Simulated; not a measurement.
# Band gap of InGa5As5P (zincblende [001] superlattice) from density functionals to GW, part 2 of 2

What gap does each level of theory give for InGa5As5P (zincblende [001] superlattice), and in what time?

Density functionals, hybrids and G0W0, plane waves, PAW. Known limits of the many-body steps: finite bands, screening cutoff and k mesh; no spin-orbit coupling in G0W0; d shells not analysed; large ε∞ on the G0W0 mesh.

So far. Step 4 (HSE06 on the 4×4×2 mesh): Over mesh and listed points the gap is 1.283 eV, direct, at k = Γ. HSE06 against PBEsol: 1.283 − 0.335 = +0.948 eV. The runs also differ in mesh (6×6×2 and 4×4×2), so how much of this comes from the functional alone is not known. The program's warnings for this run: metallic iterate. Step 5 (G0W0@PBEsol, 4×4×2 mesh, 1155 empty bands, screening to …): Over 11 of 18 irreducible mesh points the G0W0 gap is 1.046 eV, direct, at k = Γ.

In doubt: masses and optical values from hybrid runs of this build are listed as unsure (step 6), which bears on the screening that GW takes from such a start.

## Step 6: G0W0@HSE06, 4×4×2 mesh, 537 empty bands, screening to 90 eV, PAW set soft_1 files

This step: G0W0 on HSE06, plane waves, PAW; PAW set soft_1.

input.yaml

```yaml
crystal:
  lattice:
    - [4.0297510915, 0.0, 0.0]
    - [0.0, 4.0230831466, 0.0]
    - [0.0, 0.0, 17.0896678541]
  atoms:
    - { symbol: In, position: [0.0, 0.0, 0.051311497] }
    - { symbol: P, position: [0.5, 0.0, 0.1408201969] }
    - { symbol: Ga, position: [0.5, 0.5, 0.2165492488] }
    - { symbol: As, position: [0.0, 0.5, 0.2986497971] }
    - { symbol: Ga, position: [0.0, 0.0, 0.3808264573] }
    - { symbol: As, position: [0.5, 0.0, 0.4629574688] }
    - { symbol: Ga, position: [0.5, 0.5, 0.5452768029] }
    - { symbol: As, position: [0.0, 0.5, 0.6273725276] }
    - { symbol: Ga, position: [0.0, 0.0, 0.7097326253] }
    - { symbol: As, position: [0.5, 0.0, 0.7918639746] }
    - { symbol: Ga, position: [0.5, 0.5, 0.8743633287] }
    - { symbol: As, position: [0.0, 0.5, 0.9555952554] }
kpoints:
  mp_grid: { grid: [4, 4, 2] }
hamiltonian:
  xc: hse06
  pseudopotentials: { kind: paw, paw: { folder: soft_1 } }
scf:
  occupations: { method: fixed }
gw:
  n_empty_bands: 537
  ecut_chi: 90
  qp_bands: [v4, c4]
  qp_kpoints: band_edges
  screening: { model: contour_deformation }
```

Started as:

```bash
dft run input.yaml --threads 3 --pin off --max-ram 92160MiB --backend cuda --events-out ev --progress --plain --runs-dir out --devices 1 --max-vram 13GiB
```

Numbers of over 12 decimals in the logs are rounded to 6 here.

Output:

```text
GPUs: using 1 of 1 available (devices: 1).
[...]
GPU FFT provider: cuFFT
GPU libraries: cuBLAS 13.8.2, cuFFT 12.4.0, cuSOLVER 12.3.4
Crystal: 12 atoms, lattice volume = 277.058 Å³
Basis set: ecut = 420 eV, 5449 PW (Γ)
Bands: 95, of which v1, the nominal top of the filled ones, is band 79 counted from 1 (78 counted from 0)
Symmetry: 4 space group operations
[...]
k-points: 18 of 32
[...]
0    82      9.5504    -7.1881    -3.6314   -10.7707  0.8014     9.5015     9.5015  root
     0    83      9.6503    -7.1255    -3.6377   -10.7117  0.8017     9.5988     9.5988  root
[...]
17    80      9.7792    -6.8416    -3.5775   -10.3257  0.8039     9.6859     9.6858  root
    17    81      9.9802    -6.7187    -3.6099   -10.2131  0.8038     9.8649     9.8647  root
    17    82     10.0162    -6.7711    -3.6200   -10.2759  0.8038     9.9012     9.9010  root
    17    83     10.0928    -6.6350    -3.6387   -10.1467  0.8034     9.9660     9.9657  root
[key lines of the parts left out:]
Free energy (F): -49566.331111 eV
Fermi energy:    7.398823 eV
```

Run time: 3.5 min. Hardware: 1 × NVIDIA H100 80GB HBM3 (shared by 6 runs) with 3 threads of AMD EPYC 7R13 (Zen 3), shared host; peak memory 4.4 GiB; 5 min of CPU time.

This step gave:

* bands summed: 616
* RPA ε∞ on this mesh (eigenvalues): 10.69, 12.92, 13.19
* plane waves in the screening matrix: 527
* G0W0 gap over the corrected points: 1.601 eV
* k of the valence top: 0, 0, 0
* k of the conduction bottom: 0, 0, 0
* starting gap on the mesh: 1.283 eV
* Z at the valence top: 0.7889
* Z at the conduction bottom: 0.8013
* least direct G0W0 gap over the corrected points: 1.601 eV

Over 11 of 18 irreducible mesh points the G0W0 gap is 1.601 eV, direct, at k = Γ. The HSE06 gap of this run on the mesh is 1.283 eV. The two states that bound the G0W0 gap lie that far apart at the start, so the correction of the gap is 1.601 − 1.283 = +0.318 eV. G0W0@HSE06 against G0W0@PBEsol with 1234 bands: 1.601 − 1.046 = +0.555 eV. The runs also differ in empty bands (1155 and 537) and screening cutoff (eV) (150.0 and 90), so how much of this comes from the start alone is not known. The program's warnings for this run: metallic iterate.

## Step 7: The ladder

Each gap is the least one over the points named; times are wall times on shared hosts, not benchmarks. A G0W0 time includes the run's own self-consistent start. Runs with listed points see these and the mesh alone, so an edge that moves elsewhere is missed. Rows marked * are further runs, not shown as steps, whose inputs differ from the G0W0 step on the same start in the columns given; solver thresholds can differ too. Rows marked ? have an edge level that the program doubts.

```csv
level,mesh,"files, cutoff","bands summed, screening",points,gap (eV),valence top,conduction bottom,least direct gap (eV),time
PBEsol,6×6×2,"soft_1 PAW, 420 eV",-,mesh and path,0.335,Γ,Γ,0.335,21 s
PBEsol+SOC,6×6×2,"soft_1 PAW, 420 eV",-,mesh and listed points,0.260,Γ,Γ,0.260,19 s
HSE06,4×4×2,"soft_1 PAW, 420 eV",-,mesh and listed points,1.283,Γ,Γ,1.283,87 s
G0W0@PBEsol*?,4×4×2,"soft_1 PAW, 420 eV","371, 60 eV",11 of 18 irreducible mesh points,1.084,Γ,Γ,1.084,62 s
G0W0@PBEsol,4×4×2,"soft_1 PAW, 420 eV","1234, 150 eV",11 of 18 irreducible mesh points,1.046,Γ,Γ,1.046,3.6 min
G0W0@HSE06,4×4×2,"soft_1 PAW, 420 eV","616, 90 eV",11 of 18 irreducible mesh points,1.601,Γ,Γ,1.601,3.5 min
```

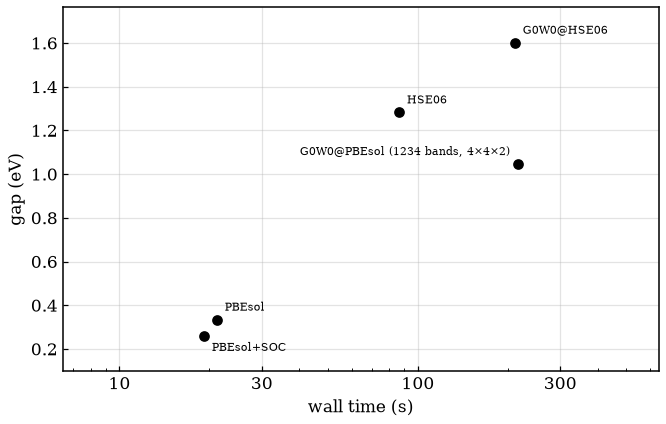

Gap against wall time for the runs shown as steps.

## Step 8: Outcome

| Property | Result |
| --- | --- |
| PBEsol, over mesh and path | 0.335 eV |
| PBEsol+SOC, over mesh and listed points | 0.260 eV |
| HSE06, over mesh and listed points | 1.283 eV |
| G0W0@PBEsol (1234 bands, 4×4×2), over 11 of 18 irreducible mesh points | 1.046 eV |
| G0W0@HSE06, over 11 of 18 irreducible mesh points | 1.601 eV |
| known limits | finite bands, screening cutoff and k mesh; no spin-orbit coupling in G0W0; d shells not analysed; large ε∞ on the G0W0 mesh |

The rows run from 0.260 eV (PBEsol+SOC) to 1.601 eV (G0W0@HSE06). They differ in mesh, bands and screening cutoff of G0W0 and the points over which the gap was sought as well as in level, so only pairs that share these are like for like. PBEsol+SOC against PBEsol: 0.260 − 0.335 = −0.075 eV, with the same mesh, set of files (read in its fully relativistic form for the spin-orbit run) and cutoff, and both edges at the same k points. The spin-orbit run sees mesh and listed points alone, so its gap is an upper bound: the coupling can move an edge off these points, the more so as this crystal has no centre of inversion, and the change over the zone, its sign included where it is small, is not known. G0W0@PBEsol (1234 bands, 4×4×2) moves the gap of its own start on the mesh by 1.046 − 0.328 = +0.718 eV, between the same two levels. Both edges that PBEsol shows over mesh and path lie at k points where levels were corrected. Levels at other points were not corrected, so a lower G0W0 gap elsewhere in the zone is not ruled out. G0W0@HSE06 moves the gap of its own start on the mesh by 1.601 − 1.283 = +0.318 eV, between the same two levels. Both edges that HSE06 shows over mesh and listed points lie at k points where levels were corrected. Levels at other points were not corrected, so a lower G0W0 gap elsewhere in the zone is not ruled out. What spin-orbit coupling does to the G0W0 levels was not computed, so no sum with the G0W0 gap is formed. For G0W0@PBEsol: from 371 bands and 60 eV to 1234 bands and 150 eV the gap moves by 1.046 − 1.084 = −0.038 eV; bands and screening cutoff rise together, so their parts are not told apart. Two runs can't test a law of convergence, so the limit is not known. The other G0W0 rows are shown at one basis each (616 bands), so their distance from the limit is not known here. For G0W0@HSE06: the program's warnings for this run: metallic iterate. The G0W0 runs are scalar-relativistic. One-shot GW is known to converge slowly in bands for compounds with shallow d shells. The cell holds Ga and In; the filling of the d shell and its place against the gap were not analysed here. The largest eigenvalue of the RPA ε∞ is large: 137 in G0W0@PBEsol (4×4×2, 1234 bands) and 137 in G0W0@PBEsol (4×4×2, 371 bands). A coarse mesh can overstate it where a direct gap is narrow; the runs shown don't test that. No pair of G0W0 runs that differ in the mesh alone is shown (4×4×2 is a supercell whose nearest images lie 16 Å apart), so the error from the mesh is not known here. G0W0 is shown with one set of atomic data (soft_1 PAW), so the error from the files is not known here.

[Paths, hosts, dates, memory and timing lines, banners, echoed tables and standing remarks are left out of the program output.]

[Logs are printed without paths, hosts, clocks, repeated set-up lines and the standing remarks that a program may print on its own settings, such as how far it seeks lower states.]

[Runs of the session that timed out or met a known fault of the program may be left out.]

[Cells called generated may have been cut or substituted from an entry of the Crystallography Open Database or the Materials Project.]

[Hosts, paths, dates, database ids (printed as entryN), source tags and the programs' standing remarks are cut or masked in the printed files.]

[Where an RPA ε∞ is given, it is that of the G0W0 mesh and is not shown converged in it. Names of k-points follow the symmetry that the program found, which can be lower than the space group named. Band edges on a path are those of the sampled points; other points can move an edge, and change direct to indirect where valleys lie close.]

[Hybrid gaps are those of their k-mesh and are not shown converged in it.]
